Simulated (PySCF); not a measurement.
**Run report: Sc³⁺, atomic calculation**

- system: Sc³⁺, configuration 1s2 2s2 2p6 3s2 3p6, multiplicity 1.
- method: unrestricted HF, aug-cc-pVDZ, non-relativistic, point nucleus (PySCF)

## The program's output (extracts)
```
damping factor = 0
level_shift factor = 2.0
DIIS = <class 'pyscf.scf.diis.CDIIS'>
diis_start_cycle = 1
diis_space = 10
diis_damp = 0
SCF conv_tol = 1e-09
SCF conv_tol_grad = None
number electrons alpha = 9  beta = 9
irrep_nelec {'Ag': (3, 3), 'B1g': (0, 0), 'B2g': (0, 0), 'B3g': (0, 0), 'Au': (0, 0), 'B1u': (2, 2), 'B2u': (2, 2), 'B3u': (2, 2)}
alpha HOMO (B1u) = -2.78989665135933  LUMO (Ag) = 1.07088135320139
  HOMO = -2.78989665136  LUMO = 1.0708813532  gap/eV = 105.05712
cycle= 1 E= -758.192446875785  delta_E= -0.0408  |g|= 0.146  |ddm|= 4.92
alpha HOMO (B3u) = -2.75278125649796  LUMO (Ag) = 1.10458865652827
  HOMO = -2.7527812565  LUMO = 1.10458865653  gap/eV = 104.96438
cycle= 2 E= -758.199441484097  delta_E= -0.00699  |g|= 0.0689  |ddm|=  1.6
alpha HOMO (B2u) = -2.72782609021342  LUMO (Ag) = 1.12625874519013
  HOMO = -2.72782609021  LUMO = 1.12625874519  gap/eV = 104.87499
cycle= 3 E= -758.201154280466  delta_E= -0.00171  |g|= 0.0335  |ddm|= 0.126
alpha HOMO (B1u) = -2.72729760816755  LUMO (Ag) = 1.12697947906086
  HOMO = -2.72729760817  LUMO = 1.12697947906  gap/eV = 104.88022
cycle= 4 E= -758.201576148595  delta_E= -0.000422  |g|= 0.016  |ddm|= 0.112
alpha HOMO (B1u) = -2.72764715426275  LUMO (B1g) = 1.12674337747198
  HOMO = -2.72764715426  LUMO = 1.12674337747  gap/eV = 104.88331
cycle= 5 E= -758.201674723656  delta_E= -9.86e-05  |g|= 0.00763  |ddm|= 0.0384
alpha HOMO (B2u) = -2.72760989968532  LUMO (Ag) = 1.12679177713977
  HOMO = -2.72760989969  LUMO = 1.12679177714  gap/eV = 104.88361
cycle= 6 E= -758.201697268589  delta_E= -2.25e-05  |g|= 0.00366  |ddm|= 0.00993
alpha HOMO (B3u) = -2.72760708819655  LUMO (B1g) = 1.12679563620296
  HOMO = -2.7276070882  LUMO = 1.1267956362  gap/eV = 104.88364
cycle= 7 E= -758.201702475154  delta_E= -5.21e-06  |g|= 0.00176  |ddm|= 0.00362
alpha HOMO (B1u) = -2.72760878880497  LUMO (Ag) = 1.12679446088528
  HOMO = -2.7276087888  LUMO = 1.12679446089  gap/eV = 104.88365
cycle= 8 E= -758.201703684853  delta_E= -1.21e-06  |g|= 0.000849  |ddm|= 0.00163
alpha HOMO (B2u) = -2.72760825979827  LUMO (Ag) = 1.12679511817516
  HOMO = -2.7276082598  LUMO = 1.12679511818  gap/eV = 104.88366
cycle= 9 E= -758.201703966379  delta_E= -2.82e-07  |g|= 0.00041  |ddm|= 0.000819
alpha HOMO (B1u) = -2.72760829009952  LUMO (Ag) = 1.12679510029235
  HOMO = -2.7276082901  LUMO = 1.12679510029  gap/eV = 104.88366
cycle= 10 E= -758.201704032099  delta_E= -6.57e-08  |g|= 0.000198  |ddm|= 0.000433
alpha HOMO (B1u) = -2.72760827992786  LUMO (Ag) = 1.12679512008182
  HOMO = -2.72760827993  LUMO = 1.12679512008  gap/eV = 104.88366
cycle= 11 E= -758.201704047467  delta_E= -1.54e-08  |g|= 9.58e-05  |ddm|= 0.000226
alpha HOMO (B3u) = -2.72760827755671  LUMO (B3g) = 1.12679512689519
  HOMO = -2.72760827756  LUMO = 1.1267951269  gap/eV = 104.88366
cycle= 12 E= -758.201704051063  delta_E= -3.6e-09  |g|= 4.64e-05  |ddm|= 0.000116
alpha HOMO (B3u) = -2.7276082811241  LUMO (B3g) = 1.12679512335987
  HOMO = -2.72760828112  LUMO = 1.12679512336  gap/eV = 104.88366
cycle= 13 E= -758.201704051907  delta_E= -8.44e-10  |g|= 2.24e-05  |ddm|= 5.84e-05
converged SCF energy = -758.201704051907  <S^2> = -1.7763568e-14  2S+1 = 1
```

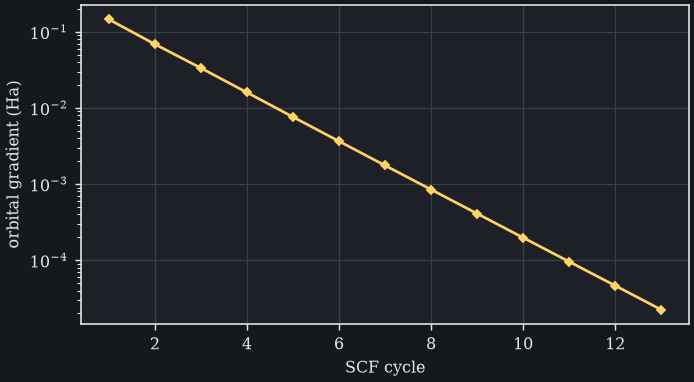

*Convergence: orbital gradient against the SCF cycle.*

The residual falls at every step. It goes from 0.15 to 2.2×10⁻⁵ in 13 steps.

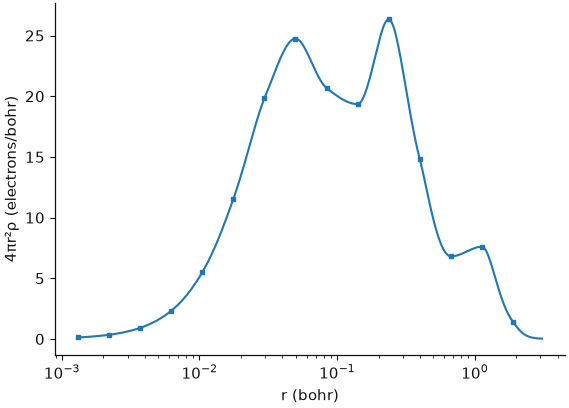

*Spherically averaged radial density 4πr²ρ of the mean field; markers are the stored points, which are sparse, and the line is a monotone interpolation between them.*

The largest stored value is 26.3 electrons/bohr at r = 0.24 bohr. Root-mean-square radii of the shells: 1s 0.0852, 2p 0.340, 2s 0.373, 3s 1.14, 3p 1.26 bohr.

## The input
```python
from pyscf import gto, scf, dft, mp, cc
import basis_set_exchange as bse
mol = gto.M(atom="Sc 0 0 0", charge=3, spin=0, symmetry="D2h",
            basis=gto.basis.parse(bse.get_basis("aug-cc-pVDZ", elements=["Sc"], fmt="nwchem", header=False)))
mf = scf.UHF(mol)
mf.irrep_nelec = {'Ag': (3, 3), 'B1u': (2, 2), 'B2u': (2, 2), 'B3u': (2, 2)}
mf.kernel()
```

The script is an equivalent of what the driver set up; the driver computed the properties (radii, ⟨L²⟩, response) afterwards. It also set what the script leaves out: max_cycle = 50, level_shift = 2.0, guess = sap. It held the occupations shell by shell, which the script's counts by irreducible representation don't always enforce.

Launched within a batch (the task file carries these settings):
```bash
OMP_NUM_THREADS=1 python <driver script> TASK.json OUT
```

## Key numbers

- outcome: converged
- total energy: −758.201704 hartree
- kinetic energy: 757.355340 hartree
- −E/T (1 by the virial theorem at the basis-set limit): 1.0011
- SCF iterations: 13
- hardware: 1 thread of Arm Neoverse V1, 23 GiB of memory available, shared host

## Notes

To bear in mind: level shift left on, which raises the virtual orbital energies.

Timing: the PySCF run behind this took 0.43 s on one thread of Arm Neoverse V1. The machine was shared with other jobs, which can slow a run. Work shared with other runs, such as the integrals, isn't counted.
